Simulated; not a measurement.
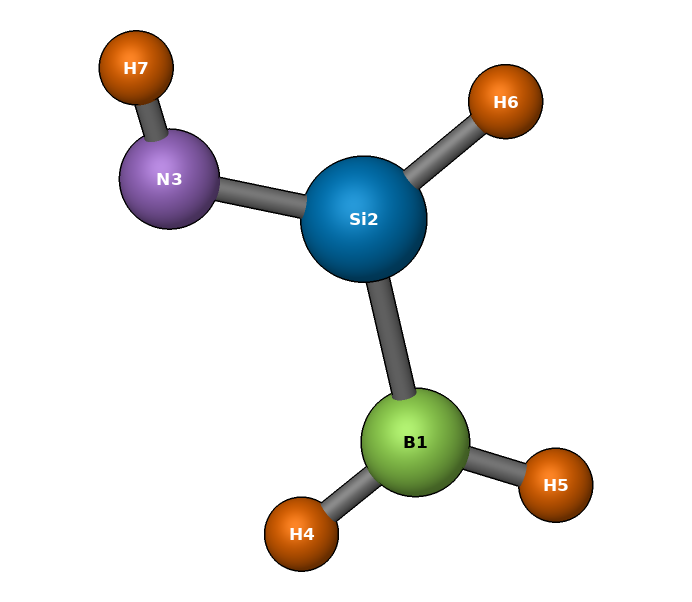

The questions are on Mulliken charges. The geometry was computed by an optimisation with PBE0-D4/def2-TZVP. No frequency run is at hand to confirm it as a minimum. Properties computed with RKS PBE0-D4/def2-TZVP.

Give the Mulliken charges atom by atom.

| atom | value (e) |
| --- | --- |
| B1 | −0.07 |
| Si2 | 0.27 |
| N3 | −0.51 |
| H4 | 0.06 |
| H5 | 0.05 |
| H6 | −0.02 |
| H7 | 0.22 |

Mulliken values depend strongly on the basis set and can even reverse the polarity of a bond.

Timing: the PBE0-D4/def2-TZVP run behind this (7 atoms in its input) took 13 s of wall time on 2 threads of Arm Neoverse V2. The host was shared with other jobs. The program was a development build.
